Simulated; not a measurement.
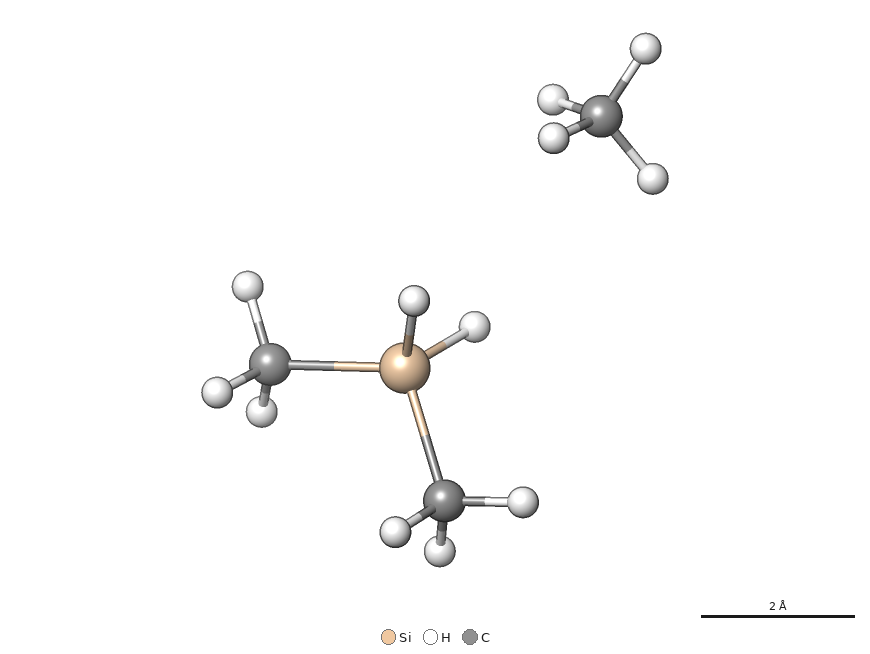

A ball-and-stick model of a molecule.

The geometry was computed by an optimisation with PBE0-D4/def2-TZVP. No frequency run is at hand to confirm it as a minimum.

Describe the molecule.

It has 16 atoms: 3 carbon, 12 hydrogen and 1 silicon (C3H12Si). Judged by distances it falls into 2 fragments: C2H8Si, CH4. This geometry has Cs symmetry. Coordination: 1 Si tetrahedral; 3 C tetrahedral.

Run time: the PBE0-D4/def2-TZVP run behind this (16 atoms in its input) needed 27 s (wall time) on 8 threads of Arm Neoverse V1. The host was shared with other jobs. The program was a development build.
